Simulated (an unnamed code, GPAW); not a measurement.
# How BaHg2N2 (model structure) absorbs and reflects light

Aim: the dielectric function of BaHg2N2 (model structure), and the optical constants that follow from it. The cell was made here by substitution or stacking, whether or not such a phase is known. It was built so: All Cd replaced by Hg and P replaced by N in the P-3m1 structure of BaCd2P2. The cell is first relaxed with the unnamed code.

Calculated with GPAW 26.7.0; DFT, RPBE, plane-wave PAW (GPAW data sets), scalar-relativistic, RPA, optical limit.

### 1. The starting structure

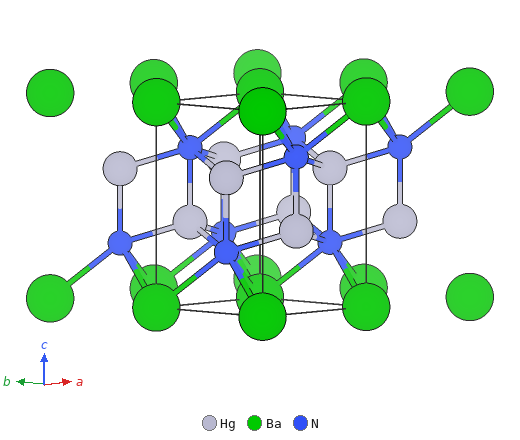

The starting structure, seen from a free direction (mercury light grey, barium green, nitrogen blue). 2×2×1 cells are drawn. Bonds to atoms that aren't drawn are left out. Some periodic images of atoms are drawn too.

### 2. Relaxation

Spectra hang on bond lengths, so the cell is first brought to its minimum.

This step: DFT, RPBE, plane-wave PAW, default files, scalar-relativistic, relaxation (unnamed code).

input.yaml reads:

```yaml
crystal:
  lattice:
    - [3.90250873, 0.0, 0.0]
    - [-1.95125437, 3.3796717, 0.0]
    - [0.0, 0.0, 6.6972471]
  atoms:
    - { symbol: Hg, position: [0.33333333, 0.66666667, 0.63031196] }
    - { symbol: Hg, position: [0.66666667, 0.33333333, 0.36968804] }
    - { symbol: Ba, position: [0.0, 0.0, 0.0] }
    - { symbol: "N", position: [0.33333333, 0.66666667, 0.26842855] }
    - { symbol: "N", position: [0.66666667, 0.33333333, 0.73157145] }
kpoints:
  mp_grid: { grid: [7, 7, 4] }
scf:
  occupations: { method: fermi_dirac, width: 0.05 }
hamiltonian:
  xc: rpbe
output:
  forces: true
  stress: true
relax:
  f_tol: 0.02
  max_steps: 50
  cell: {}
```

Run with:

```sh
$ dft run input.yaml --threads 1 --pin off --max-ram 4096MiB --backend cpu --events-out ev --progress --plain --runs-dir out
```

Numbers of over 12 decimals in the logs are rounded to 6 here.

What it wrote:

```text
Engine: dft, aarch64-unknown-linux-gnu
Pseudopotentials: kind: paw
Pseudopotential: Hg, paw, valence charge 20, recommended cutoff 420 eV (normal), Hg.paw
Pseudopotential: Ba, paw, valence charge 10, recommended cutoff 420 eV (normal), Ba.paw
Pseudopotential: N, paw, valence charge 5, recommended cutoff 420 eV (normal), N.paw
Functional definition: RPBE
  parameter kappa = 0.804
  parameter beta = 0.066725
  exchange = rpbe_x(kappa = kappa, mu = beta*pi^2/3)
  correlation = pbe_c(beta = beta)
Crystal: 5 atoms, lattice volume = 88.331 Å³
Basis set: ecut = 420 eV, 1727 PW (Γ), exchange–correlation on 54×54×90 points (8 copies of the dense FFT grid, shifted against one another)
Bands: 36, of which v1, the nominal top of the filled ones, is band 30 counted from 1 (29 counted from 0)
Symmetry: 12 space group operations
Space group: P-3m1 (ITA 164), of the structure as read, at distance tolerance 4.5e-5 Å
k-points: 28 of 196
Non-local potential: Hg, projectors of the file, l = 0: 3, l = 1: 2, l = 2: 2, l = 3: 1
Non-local potential: Ba, projectors of the file, l = 0: 3, l = 1: 2, l = 2: 2, l = 3: 2
Non-local potential: N, projectors of the file, l = 0: 2, l = 1: 2, l = 2: 1
PAW form: soft (Blöchl's): semilocal exchange-correlation on the pseudo side does not see the compensation charge
PAW frozen core: Hg, regenerated for the run's functional, and the local potential with it (the file was generated under x = pbe(κ = 0.804, μ = 0.219515), c = pbe(β = 0.066725))
PAW frozen core: Ba, regenerated for the run's functional, and the local potential with it (the file was generated under x = pbe(κ = 0.804, μ = 0.219515), c = pbe(β = 0.066725))
PAW frozen core: N, regenerated for the run's functional, and the local potential with it (the file was generated under x = pbe(κ = 0.804, μ = 0.219515), c = pbe(β = 0.066725))
PAW one-centre angular grid: Hg, 590 points (default); XC on 64 Gauss nodes
PAW one-centre angular grid: Ba, 194 points (default); XC on 64 Gauss nodes
PAW one-centre angular grid: N, 110 points (default); XC on 64 Gauss nodes
Initial density: superposition of atomic densities (neutral atoms: chi_scale 0, normalization atom), corrected by the library's trained network
Initial wavefunctions: pseudopotential atomic-orbital guess
Functional: x = rpbe, c = pbe(β = 0.066725)
SCF iter   1: F=—  HF=-34383.262416 eV  |F-HF|=—  |Δ(HF+E_count)|=         —  Δρ=4.11e-3  dr2=2.01e-2  ethr=1.77e-3  ⟨swp⟩=7.7  Hψ=4511  notcnv=0
preconditioner: auto → Kerker (q_TF=auto, 2.558 Å⁻¹)  [metal: Δε(μ)=0.041 eV  Ē_g=10.699 eV  σ=0.050 eV  W_gap=0.20  n_scr=22 (ndim 8)  ℏωp=25.6 eV  f_vac=0.008  D(μ)=0.32/eV (n_scr^D=0)]
SCF iter   2: F=—  HF=-34383.259241 eV  |F-HF|=—  |Δ(HF+E_count)|=   3.17e-3  Δρ=2.01e-3  dr2=5.08e-3  ethr=3.34e-5  ⟨swp⟩=2.7  Hψ=2003  notcnv=0  defer=3
SCF iter   3: F=—  HF=-34383.258571 eV  |F-HF|=—  |Δ(HF+E_count)|=   6.70e-4  Δρ=6.14e-4  dr2=7.60e-4  ethr=8.47e-6  ⟨swp⟩=2.1  Hψ=1528  notcnv=0  defer=3
SCF iter   4: F=—  HF=-34383.258518 eV  |F-HF|=—  |Δ(HF+E_count)|=   5.31e-5  Δρ=2.02e-4  dr2=5.40e-5  ethr=1.27e-6  ⟨swp⟩=2.1  Hψ=1541  notcnv=0  defer=3
SCF iter   5: F=—  HF=-34383.258449 eV  |F-HF|=—  |Δ(HF+E_count)|=   6.90e-5  Δρ=7.81e-5  dr2=8.15e-6  ethr=9.00e-8  ⟨swp⟩=2.0  Hψ=1738  notcnv=0  defer=3
SCF iter   6: F=—  HF=-34383.258463 eV  |F-HF|=—  |Δ(HF+E_count)|=   1.36e-5  Δρ=2.01e-5  dr2=4.91e-7  ethr=1.36e-8  ⟨swp⟩=2.0  Hψ=1705  notcnv=0  defer=3
SCF iter   7: F=—  HF=-34383.258464 eV  |F-HF|=—  |Δ(HF+E_count)|=   1.35e-6  Δρ=7.12e-6  dr2=1.64e-7  ethr=1.67e-10  ⟨swp⟩=5.9  Hψ=4435  notcnv=0
SCF iter   8: F=-34383.258464 eV  HF=-34383.258464 eV  |F-HF|=2.83e-8  |Δ(HF+E_count)|=   5.78e-8  Δρ=3.31e-6  dr2=3.92e-8  ethr=1.67e-10  ⟨swp⟩=4.2  Hψ=3641  notcnv=0
SCF 1 converged in 8 iterations: F = -34383.258464 eV  dr2 = 3.92e-8
  greatest PAW one-centre occupation: 1.000 electrons in one spin orbital (limit 2), on the Hg atom at site 1 (counted from 0), in its partial waves of l = 0
relax step   1: F+E_penalty+E_count = -34383.25846406 eV  Δ(F+E_penalty+E_count) = +0.000e0 eV  max|allowed force component| = 1.162e0 eV/Å  Δτ_max = 0.0000 Å  P = +13.022 GPa  Ω = 88.331 Å³  (8 SCF iters, dr2 threshold 1.00e-7 eV, accepted)
Crystal: 5 atoms, lattice volume = 100.916 Å³
Basis set: ecut = 420 eV, 1967 PW (Γ), exchange–correlation on 54×54×90 points (8 copies of the dense FFT grid, shifted against one another)
Initial density: handed on by an earlier stage of this run
Initial wavefunctions: those handed on with the density
iter 1 solved again at ethr=2.37e-3 eV; its pass at ethr=3.10e-3 eV (dr2=1.42e0 eV) is discarded
SCF iter   1: F=—  HF=-34384.115777 eV  |F-HF|=—  |Δ(HF+E_count)|=         —  Δρ=2.23e-2  dr2=1.42e0  ethr=2.37e-3  ⟨swp⟩=1.5  Hψ=6266  notcnv=0
preconditioner: auto → LDOS  [insulator: Δε(μ)=0.115 eV  Ē_g=10.289 eV  σ=0.050 eV  W_gap=0.52  n_scr=22 (ndim 8)  ℏωp=24.0 eV  f_vac=0.030  D(μ)=0.49/eV (n_scr^D=2)  ε∞_Penn≈6.4  β→1.0]
SCF iter   2: F=—  HF=-34385.014343 eV  |F-HF|=—  |Δ(HF+E_count)|=   8.99e-1  Δρ=3.66e-2  dr2=5.34e0  ethr=2.37e-3  ⟨swp⟩=4.9  Hψ=2808  notcnv=0  defer=14  recentre
SCF iter   3: F=—  HF=-34383.810868 eV  |F-HF|=—  |Δ(HF+E_count)|=    1.20e0  Δρ=3.08e-3  dr2=1.84e-2  ethr=2.37e-3  ⟨swp⟩=3.9  Hψ=2296  notcnv=0  defer=33
SCF iter   4: F=—  HF=-34383.803156 eV  |F-HF|=—  |Δ(HF+E_count)|=   7.71e-3  Δρ=1.39e-3  dr2=1.62e-3  ethr=3.06e-5  ⟨swp⟩=3.3  Hψ=2813  notcnv=0  defer=32
SCF iter   5: F=—  HF=-34383.803080 eV  |F-HF|=—  |Δ(HF+E_count)|=   7.59e-5  Δρ=3.61e-4  dr2=4.41e-5  ethr=2.70e-6  ⟨swp⟩=2.1  Hψ=1700  notcnv=0  defer=32
SCF iter   6: F=—  HF=-34383.803221 eV  |F-HF|=—  |Δ(HF+E_count)|=   1.41e-4  Δρ=6.03e-5  dr2=2.90e-6  ethr=7.34e-8  ⟨swp⟩=2.1  Hψ=1816  notcnv=0  defer=32
SCF iter   7: F=-34383.803225 eV  HF=-34383.803226 eV  |F-HF|=1.98e-7  |Δ(HF+E_count)|=   4.13e-6  Δρ=1.62e-5  dr2=2.63e-7  ethr=8.33e-10  ⟨swp⟩=5.9  Hψ=4872  notcnv=0
SCF 2 converged in 7 iterations: F = -34383.803225 eV  dr2 = 2.63e-7
relax step   2: F+E_penalty+E_count = -34383.80322533 eV  Δ(F+E_penalty+E_count) = -5.448e-1 eV  max|allowed force component| = 3.208e-1 eV/Å  Δτ_max = 0.0942 Å  P = -0.601 GPa  Ω = 100.916 Å³  energy of the carried Pulay correction = -1.514e-2 eV  (7 SCF iters, dr2 threshold 5.00e-7 eV, accepted)
Crystal: 5 atoms, lattice volume = 99.688 Å³
Basis set: ecut = 420 eV, 1955 PW (Γ), exchange–correlation on 54×54×90 points (8 copies of the dense FFT grid, shifted against one another)
iter 1 solved again at ethr=1.28e-5 eV; its pass at ethr=3.10e-3 eV (dr2=7.68e-3 eV) is discarded
SCF iter   1: F=—  HF=-34383.835710 eV  |F-HF|=—  |Δ(HF+E_count)|=         —  Δρ=3.46e-3  dr2=7.90e-3  ethr=1.28e-5  ⟨swp⟩=3.5  Hψ=5630  notcnv=0
preconditioner: auto → LDOS  [metal: Δε(μ)=0.100 eV  Ē_g=10.047 eV  σ=0.050 eV  W_gap=0.46  n_scr=22 (ndim 8)  ℏωp=24.1 eV  f_vac=0.021  D(μ)=0.52/eV (n_scr^D=2)  β→1.0]
SCF iter   2: F=—  HF=-34383.837721 eV  |F-HF|=—  |Δ(HF+E_count)|=   2.01e-3  Δρ=3.04e-3  dr2=1.37e-2  ethr=1.28e-5  ⟨swp⟩=3.0  Hψ=2034  notcnv=0
SCF iter   3: F=—  HF=-34383.834707 eV  |F-HF|=—  |Δ(HF+E_count)|=   3.01e-3  Δρ=6.94e-4  dr2=7.66e-4  ethr=1.28e-5  ⟨swp⟩=2.5  Hψ=1866  notcnv=0
SCF iter   4: F=—  HF=-34383.834562 eV  |F-HF|=—  |Δ(HF+E_count)|=   1.45e-4  Δρ=1.69e-4  dr2=5.16e-5  ethr=1.28e-6  ⟨swp⟩=2.1  Hψ=1780  notcnv=0
SCF iter   5: F=—  HF=-34383.834654 eV  |F-HF|=—  |Δ(HF+E_count)|=   9.23e-5  Δρ=5.38e-5  dr2=3.59e-6  ethr=8.60e-8  ⟨swp⟩=2.0  Hψ=1806  notcnv=0
SCF iter   6: F=-34383.834655 eV  HF=-34383.834655 eV  |F-HF|=1.59e-7  |Δ(HF+E_count)|=   5.62e-7  Δρ=1.58e-5  dr2=1.61e-7  ethr=8.33e-10  ⟨swp⟩=4.7  Hψ=5036  notcnv=0
SCF 3 converged in 6 iterations: F = -34383.834655 eV  dr2 = 1.61e-7
relax step   3: F+E_penalty+E_count = -34383.83465521 eV  Δ(F+E_penalty+E_count) = -3.143e-2 eV  max|allowed force component| = 1.444e-1 eV/Å  Δτ_max = 0.0494 Å  P = +0.021 GPa  Ω = 99.688 Å³  energy of the carried Pulay correction = -1.375e-2 eV  (6 SCF iters, dr2 threshold 5.00e-7 eV, accepted)
[... from here on, the SCF cycles and remarks between the steps are left out ...]
relax step   4: F+E_penalty+E_count = -34383.84110140 eV  Δ(F+E_penalty+E_count) = -6.446e-3 eV  max|allowed force component| = 1.253e-1 eV/Å  Δτ_max = 0.0431 Å  P = -1.006 GPa  Ω = 100.987 Å³  energy of the carried Pulay correction = -1.522e-2 eV  (6 SCF iters, dr2 threshold 5.00e-7 eV, accepted)
relax step   5: F+E_penalty+E_count = -34383.84937668 eV  Δ(F+E_penalty+E_count) = -8.275e-3 eV  max|allowed force component| = 4.314e-2 eV/Å  Δτ_max = 0.0112 Å  P = -0.131 GPa  Ω = 99.696 Å³  energy of the carried Pulay correction = -1.376e-2 eV  (5 SCF iters, dr2 threshold 5.00e-7 eV, accepted)
relax step   6: F+E_penalty+E_count = -34383.85051367 eV  Δ(F+E_penalty+E_count) = -1.137e-3 eV  max|allowed force component| = 2.001e-2 eV/Å  Δτ_max = 0.0066 Å  P = -0.009 GPa  Ω = 99.558 Å³  energy of the carried Pulay correction = -1.360e-2 eV  (6 SCF iters, dr2 threshold 1.30e-7 eV, accepted)
relax step   7: F+E_penalty+E_count = -34383.85064402 eV  Δ(F+E_penalty+E_count) = -1.304e-4 eV  max|allowed force component| = 3.508e-4 eV/Å  Δτ_max = 0.0052 Å  P = +0.000 GPa  Ω = 99.568 Å³  energy of the carried Pulay correction = -1.361e-2 eV  (6 SCF iters, dr2 threshold 2.50e-8 eV, accepted)
relax step   8: F+E_penalty+E_count = -34383.87358980 eV  Δ(F+E_penalty+E_count) = -2.295e-2 eV  max|allowed force component| = 1.675e-3 eV/Å  Δτ_max = 0.0000 Å  P = +0.288 GPa  Ω = 99.568 Å³  stress off target by 3.98e-1 GPa  SCF on the basis re-selected at this cell (its energy is not comparable with the rows above)  (8 SCF iters)
relax step   9: F+E_penalty+E_count = -34383.87361606 eV  Δ(F+E_penalty+E_count) = -2.626e-5 eV  max|allowed force component| = 1.075e-3 eV/Å  Δτ_max = 0.0026 Å  P = +0.020 GPa  Ω = 99.994 Å³  energy of the carried Pulay correction = -4.992e-4 eV  (5 SCF iters, dr2 threshold 3.96e-7 eV, accepted)
relax step  10: F+E_penalty+E_count = -34383.87358345 eV  Δ(F+E_penalty+E_count) = +3.261e-5 eV  max|allowed force component| = 2.809e-4 eV/Å  Δτ_max = 0.0003 Å  P = +0.000 GPa  Ω = 100.028 Å³  energy of the carried Pulay correction = -5.429e-4 eV  (5 SCF iters, dr2 threshold 6.64e-9 eV, accepted)
iter 1 solved again at ethr=1.61e-6 eV; its pass at ethr=3.10e-3 eV (dr2=9.65e-4 eV) is discarded
SCF iter   1: F=—  HF=-34383.873833 eV  |F-HF|=—  |Δ(HF+E_count)|=         —  Δρ=1.35e-4  dr2=4.63e-7  ethr=1.61e-6  ⟨swp⟩=3.1  Hψ=6569  notcnv=0
eigensolver tolerance schedule: the retry pair's looser diagonalisation over-reported the residual by 2083.86 of it (diagonalisation noise at an unbounded share of the residual, at the tolerance the schedule requests for it); recorded, not acted on — ethr = c·dr2/N_el stays at c = 1.0e-1
preconditioner: auto → LDOS  [metal: Δε(μ)=0.075 eV  Ē_g=10.024 eV  σ=0.050 eV  W_gap=0.36  n_scr=22 (ndim 8)  ℏωp=24.1 eV  f_vac=0.019  D(μ)=0.53/eV (n_scr^D=2)  β→1.0]
SCF iter   2: F=—  HF=-34383.874118 eV  |F-HF|=—  |Δ(HF+E_count)|=   2.86e-4  Δρ=1.54e-5  dr2=2.93e-7  ethr=7.71e-10  ⟨swp⟩=3.8  Hψ=2334  notcnv=0
SCF iter   3: F=—  HF=-34383.874118 eV  |F-HF|=—  |Δ(HF+E_count)|=   2.20e-7  Δρ=1.19e-5  dr2=1.68e-7  ethr=4.89e-10  ⟨swp⟩=2.0  Hψ=1619  notcnv=0
SCF iter   4: F=—  HF=-34383.874118 eV  |F-HF|=—  |Δ(HF+E_count)|=   1.44e-7  Δρ=4.74e-6  dr2=2.62e-8  ethr=2.80e-10  ⟨swp⟩=2.0  Hψ=1243  notcnv=0
SCF iter   5: F=—  HF=-34383.874118 eV  |F-HF|=—  |Δ(HF+E_count)|=   2.14e-8  Δρ=9.99e-7  dr2=1.59e-9  ethr=4.37e-11  ⟨swp⟩=2.0  Hψ=1569  notcnv=0
SCF iter   6: F=-34383.874118 eV  HF=-34383.874118 eV  |F-HF|=7.28e-12  |Δ(HF+E_count)|=   1.06e-9  Δρ=1.46e-7  dr2=1.82e-11  ethr=1.00e-12  ⟨swp⟩=3.8  Hψ=4592  notcnv=0
SCF 11 converged in 6 iterations: F = -34383.874118 eV  dr2 = 1.82e-11
relax step  11: F+E_penalty+E_count = -34383.87411836 eV  Δ(F+E_penalty+E_count) = -5.349e-4 eV  max|allowed force component| = 1.959e-4 eV/Å  Δτ_max = 0.0000 Å  P = +0.003 GPa  Ω = 100.028 Å³  stress off target by 1.05e-2 GPa  SCF on the basis re-selected at this cell (its energy is not comparable with the rows above)  (6 SCF iters)
basis re-selected at this cell: Δ(F+E_penalty+E_count) = -5.349e-4 eV, ΔP = +0.002 GPa vs the last step (what re-selecting the basis moved, of the pressure what is left beyond the Pulay correction that the steps carried, after the strain that the cell walked since its last selection, with what the two solves' SCF thresholds leave and, on support functions, any second-order correction that the steps lacked; it is no m [...]
SCF converged after 6 iterations
Free energy (F): -34383.874118 eV
Harris-Foulkes:  -34383.874118 eV  (|F-HF|=7.28e-12)
Internal energy: -34383.869420 eV  (E = F + TS)
E sigma→0 (E₀):  -34383.871769 eV
Entropy (-TS):   -0.004698 eV (-0.940 meV/atom)
Fermi energy:    11.315373 eV
--- Per-component energies (eV) ---
  E_band       = -848.834187
  E_kinetic    = 1623.869607
  E_local      = -7002.569624  (includes V_loc(G=0)·N_el)
  E_nonlocal   = 292.111494
  E_hartree    = 2998.208796
  E_xc         = -728.022669
  E_vxc        = -809.578936  (∫ρ·V_xc dr)
  E_paw        = -25406.826547  (= ΣΔE_a)
  E_vpaw       = -949.086143  (= ΣTr[D̂ρ^β])
  E_aug_tail   = 0.001998  (compensation charges beyond the density's cutoff)
  E_ewald      = -6160.441158
  E_core_change = -0.201316  (= ΣΔE_core)
  E_smearing   = -0.004698  (= −TS)
  E_closure    = -0.000000  (closes the sum)
  Σ components = -34383.874118   (vs F -34383.874118, Δ=0.00e0)
--- Forces (eV/Å), atoms counted from 1 ---
  atom   1  Hg    -0.00000000     0.00000000    -0.00003982
  atom   2  Hg     0.00000000    -0.00000000     0.00003982
  atom   3  Ba     0.00000000     0.00000000     0.00000000
  atom   4  N      0.00000000     0.00000000    -0.00019589
  atom   5  N     -0.00000000    -0.00000000     0.00019589
  max |Σ_I F_I| component: 2.78e-17 eV/Å
--- Stress (GPa, compression-positive) ---
       -0.001365       0.000000      -0.000000
        0.000000      -0.001365      -0.000000
       -0.000000      -0.000000       0.010516
  P = ⅓ Tr σ = 0.0026 GPa (0.026 kbar)
--- Relaxed structure (9 steps of the walk, 9 accepted, 2 SCFs on fresh bases) ---
  F+E_penalty+E_count = -34383.87411836 eV   max|allowed force component| = 1.959e-4 eV/Å   (the final SCF, on the basis selected at the relaxed cell)
  cell:  # Å, volume = 100.0282 Å³
    - [4.028505, 2.979952604202677e-9, 6.858466075341498e-18]
    - [-2.014252, 3.488787, -2.5596143789573032e-17]
    - [1.1770080563355964e-17, -4.392653841167777e-17, 7.117113]
  atoms:
    - { symbol: Hg, position: [0.333333, 0.666667, 0.646003] }
    - { symbol: Hg, position: [0.666667, 0.333333, 0.353997] }
    - { symbol: Ba, position: [0, 0, -8.029631720663409e-19] }
    - { symbol: N, position: [0.333333, 0.666667, 0.246058] }
    - { symbol: N, position: [0.666667, 0.333333, 0.753942] }
```

Run time: 47 s. Hardware: 1 thread of Arm Neoverse V2, shared host; peak memory 0.41 GiB.

The steps of the relaxation:

```csv
step,energy less that of the first step (eV),largest force component (eV/Å),pressure (GPa),volume (Å³)
1,0.0000,1.1620,13.02,88.33
2,-0.5448,0.3208,-0.60,100.92
3,-0.5762,0.1444,0.02,99.69
4,-0.5826,0.1253,-1.01,100.99
5,-0.5909,0.0431,-0.13,99.70
6,-0.5920,0.0200,-0.01,99.56
7,-0.5922,0.0004,0.00,99.57
8*,-0.6151,0.0017,0.29,99.57
9,-0.6152,0.0011,0.02,99.99
10,-0.6151,0.0003,0.00,100.03
11*,-0.6157,0.0002,0.00,100.03
```

Relaxation steps marked * repeat the geometry before them on a plane-wave basis chosen anew for their cell, so energy and pressure can jump there.

The run keeps the 12 symmetry operations that it works with, so distortions that break them were not tested.

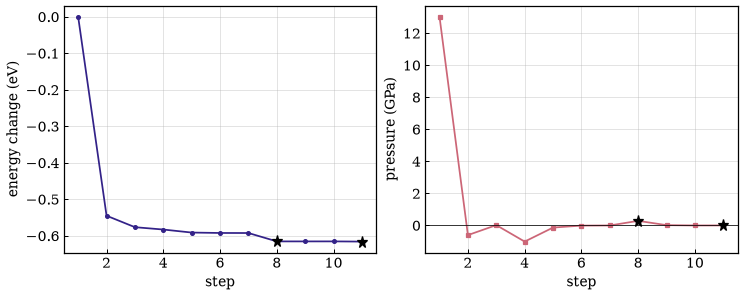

Energy and pressure along the relaxation. Stars mark steps on a basis chosen anew.

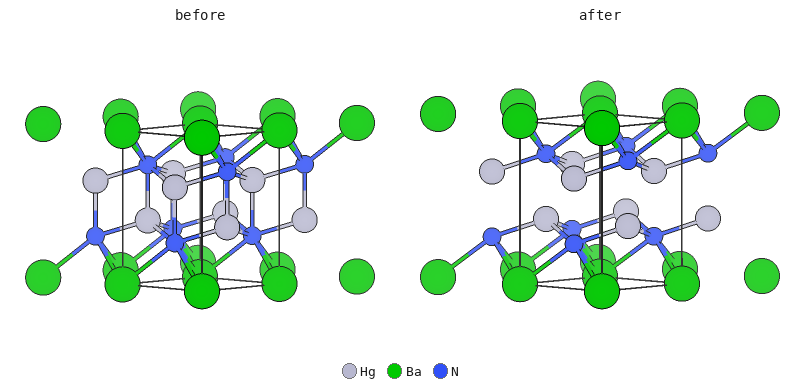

Before and after, at one scale. Bonds to atoms that aren't drawn are left out.

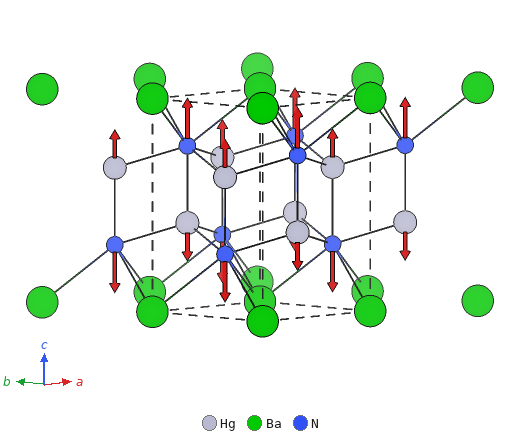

Displacements in the relaxation, exaggerated, measured against the changing cell; the longest in the cell stands for 0.16 Å. Bonds to atoms that aren't drawn are left out. 2×2×1 cells are drawn. Some periodic images of atoms are drawn too.

```csv
"conventional cell, symmetrised",before,after,change
a (Å),3.903,4.029,+3.2 %
b (Å),3.903,4.029,+3.2 %
c (Å),6.697,7.117,+6.3 %
volume (Å³/atom),17.67,20.01,+13.2 %
```

The atoms that moved most (Å, as changes of fractional coordinates times the final cell):

```csv
atom,dx,dy,dz,length
N4,0.000,0.000,-0.159,0.159
N5,0.000,0.000,0.159,0.159
Hg1,0.000,0.000,0.112,0.112
Hg2,0.000,0.000,-0.112,0.112
```

The relaxed structure:

```cif
data_structure
_symmetry_space_group_name_H-M 'P 1'
_symmetry_Int_Tables_number 1
_cell_length_a 4.0285
_cell_length_b 4.0285
_cell_length_c 7.1171
_cell_angle_alpha 90.000
_cell_angle_beta 90.000
_cell_angle_gamma 120.000
_cell_volume 100.03
loop_
_atom_site_label
_atom_site_type_symbol
_atom_site_fract_x
_atom_site_fract_y
_atom_site_fract_z
_atom_site_occupancy
Hg1 Hg 0.33333 0.66667 0.64600 1
Hg2 Hg 0.66667 0.33333 0.35400 1
Ba3 Ba 0.00000 0.00000 0.00000 1
N4 N 0.33333 0.66667 0.24606 1
N5 N 0.66667 0.33333 0.75394 1
```

The relaxation ends with a largest force component of 2.0e-4 eV/Å and a pressure of 0.00 GPa.

[end of part 1 of 2]

[Machine, clock and banner lines and Python warnings are left out of the logs.]

[Logs are printed without paths, hosts, clocks, repeated set-up lines and the standing remarks that a program may print on its own settings, such as how far it seeks lower states.]

[Hosts, paths, dates, database ids (printed as entryN), source tags and the programs' standing remarks are cut or masked in the printed files.]
